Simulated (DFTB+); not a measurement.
## Energy and gradient calculation, with input and output: C4H12MoS

- system: C4H12MoS, SMILES [CH3][Mo]([CH3])([CH3])([CH3])=[S]
- method: GFN2-xTB, R-SCC, dispersion built in (DFTB+ 25.1)

The geometry comes from this level: GFN2-xTB.

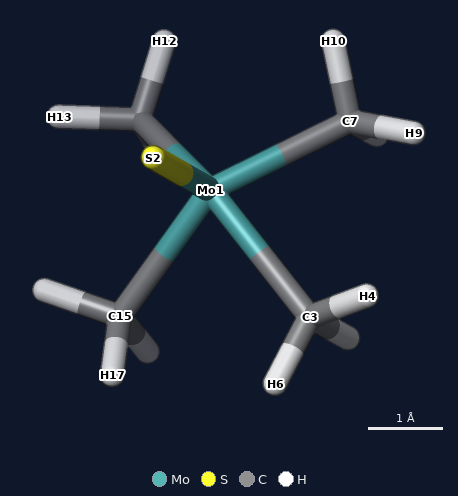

Fig. 1: The input geometry (stick view, seen at a tilt; atoms are numbered from 1 in the order of the input). Sticks mark near contacts.

### Input (dftb_in.hsd)
```
Geometry = xyzFormat {
  <<< "mol.xyz"
}
Hamiltonian = xTB {
  Method = "GFN2-xTB"
  Charge = 0
  MaxSCCIterations = 100
  Mixer = Anderson {
    MixingParameter = 0.4
  }
  Filling = Fermi {
    Temperature [Kelvin] = 300
  }
}
Analysis {
  PrintForces = Yes
}
Options {
  WriteResultsTag = Yes
}
ParserOptions {
  ParserVersion = 14
}
```

### File mol.xyz
```
18

Mo    -0.098630     0.079630     0.638510
S      0.151450    -0.114170     2.775290
C      1.961480    -0.031230    -0.141860
H      2.559660     0.767290     0.308630
H      1.982930     0.120520    -1.227350
H      2.495960    -0.962190     0.056980
C      0.116010     2.092410    -0.101160
H     -0.064870     2.192540    -1.182300
H      1.028790     2.657700     0.106560
H     -0.694720     2.642320     0.416470
C     -2.097830    -0.079990    -0.149080
H     -2.616190     0.864750     0.101740
H     -2.724180    -0.873390     0.275600
H     -2.160920    -0.192170    -1.241240
C      0.038730    -1.996030    -0.065440
H     -0.867120    -2.534000     0.237860
H      0.878080    -2.561110     0.347420
H      0.111340    -2.072880    -1.156620
```

Machine: 1 thread of AMD EPYC (Zen 3), 24 GiB of memory available, shared host.

Run as:
```bash
dftb+ > run.log
```

### What the program printed
```
|  DFTB+ development version (commit: a23bfb2)

Reading input file 'dftb_in.hsd'
Parser version: 14

--------------------------------------------------------------------------------

Processed input in HSD format written to 'dftb_pin.hsd'

Starting initialization...
--------------------------------------------------------------------------------
OpenMP threads:              1
Chosen random seed:          197044070
Current stacksize:           unlimited
Mode:                        Static calculation
Self consistent charges:     Yes
SCC-tolerance:                 0.100000E-04
Max. scc iterations:                    100
Shell resolved Hubbard:      Yes
Spin polarisation:           No
Nr. of up electrons:            20.000000
Nr. of down electrons:          20.000000
Periodic boundaries:         No
Electronic solver:           Relatively robust
Mixer:                       Anderson mixer
Mixing parameter:                  0.400000
Nr. of chrg. vectors to mix:              4
Max. SCC-cycles:                        100
tblite library version:      0.3.0
-> parametrization:          GFN2-xTB
-> repulsion:                Yes
-> dispersion:               Yes
-> halogen bonding:          No
-> electrostatics:           Yes
   -> isotropic:             Yes
   -> anisotropic:           Yes
   -> third-order:           Yes
Electronic temperature:              0.950045E-03 H      0.258520E-01 eV
Initial charges:             Set automatically (system chrg:   0.000E+00)
Included shells:            Mo:  d, s, p
                             S:  s, p, d
                             C:  s, p
                             H:  s
Extra options:
                             Mulliken analysis
                             Force calculation
Force type                   original

--------------------------------------------------------------------------------

***  Geometry step: 0

 iSCC Total electronic   Diff electronic      SCC error
    1   -0.19382620E+02    0.00000000E+00    0.24265947E+01
    2   -0.19455653E+02   -0.19382620E+02    0.23235011E+01
    3   -0.20116268E+02   -0.73033012E-01    0.10228295E+01
    4   -0.20177485E+02   -0.66061448E+00    0.49158401E+00
    5   -0.20139417E+02   -0.61217068E-01    0.69195650E+00
    6   -0.20188719E+02    0.38067371E-01    0.21367381E+00
    7   -0.20180315E+02   -0.49301489E-01    0.47837178E+00
    8   -0.20190066E+02    0.84038724E-02    0.37883822E+00
    9   -0.20185923E+02   -0.97513090E-02    0.19440498E+00
   10   -0.20189459E+02    0.41432197E-02    0.70664451E-01
   11   -0.20189013E+02   -0.35364697E-02    0.71790516E-01
   12   -0.20188762E+02    0.44645416E-03    0.26000735E-01
   13   -0.20188176E+02    0.25127660E-03    0.28849732E-01
   14   -0.20187975E+02    0.58555450E-03    0.35673287E-01
   15   -0.20188100E+02    0.20116496E-03    0.17619378E-01
   16   -0.20187917E+02   -0.12470907E-03    0.12895047E-01
   17   -0.20187934E+02    0.18311993E-03    0.94624989E-02
   18   -0.20187894E+02   -0.17585129E-04    0.41336534E-02
   19   -0.20187854E+02    0.40451585E-04    0.25044537E-02
   20   -0.20187824E+02    0.40001732E-04    0.45234204E-02
   21   -0.20187833E+02    0.29868842E-04    0.25362995E-02
   22   -0.20187826E+02   -0.91870181E-05    0.24868255E-02
   23   -0.20187824E+02    0.70493708E-05    0.84775666E-03
   24   -0.20187822E+02    0.22383601E-05    0.68568394E-03
   25   -0.20187819E+02    0.20148099E-05    0.56076349E-03
   26   -0.20187817E+02    0.28786328E-05    0.63365146E-03
   27   -0.20187816E+02    0.13907235E-05    0.69063802E-03
   28   -0.20187817E+02    0.10342862E-05    0.30959898E-03
   29   -0.20187816E+02   -0.17929198E-06    0.22901905E-03
   30   -0.20187816E+02    0.16050771E-06    0.11975996E-03
   31   -0.20187816E+02    0.39868107E-06    0.12271720E-03
   32   -0.20187816E+02    0.26321580E-07    0.95225518E-04
   33   -0.20187816E+02    0.25313388E-06    0.96095037E-04
   34   -0.20187816E+02    0.11239953E-06    0.13916344E-03
   35   -0.20187816E+02    0.52130105E-08    0.28639305E-04
   36   -0.20187816E+02   -0.27790382E-07    0.26859085E-04
   37   -0.20187816E+02    0.24467269E-07    0.16968563E-04
   38   -0.20187816E+02    0.10954821E-07    0.14624584E-04
   39   -0.20187816E+02    0.36603893E-08    0.12677404E-04
   40   -0.20187816E+02    0.15057378E-07    0.16082285E-04
   41   -0.20187816E+02    0.35407943E-08    0.10418526E-04
   42   -0.20187816E+02    0.65808337E-09    0.30323684E-05

Total Energy:                      -19.9780006888 H         -543.6291 eV
Extrapolated to 0K:                -19.9780006888 H         -543.6291 eV
Total Mermin free energy:          -19.9780006888 H         -543.6291 eV
Force related energy:              -19.9780006888 H         -543.6291 eV

--------------------------------------------------------------------------------
--------------------------------------------------------------------------------
SCC                                    +       0.05 ( 88.8%)       0.07 ( 90.4%)
--------------------------------------------------------------------------------
Missing                                +       0.01 ( 11.2%)       0.01 (  9.6%)
Total                                  =       0.06 (100.0%)       0.07 (100.0%)
--------------------------------------------------------------------------------
```

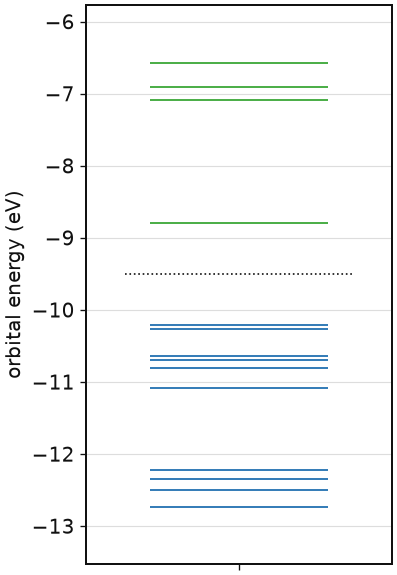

Fig. 2: Orbital energies near the frontier; the dotted line parts filled from empty levels, and levels within 0.02 eV of each other stand side by side. Highest filled −10.21 eV, lowest empty −8.80 eV, 1.41 eV apart.

### Results in brief

| quantity | value |
| --- | --- |
| outcome | converged |
| Mermin free energy | −19.978001 hartree |
| basis functions | 46 |
| largest force | 0.020 eV/Å |
| HOMO | −10.21 eV |
| LUMO | −8.80 eV |
| dipole moment | 4.02 D |
| peak memory | 0.072 GiB |

Settings noted for this run: mixer_damping.

Run time: the DFTB+ run behind this (18 atoms in its input) took 0.12 s of wall time on one thread of AMD EPYC 7B13 (Zen 3). The machine was shared with other jobs.
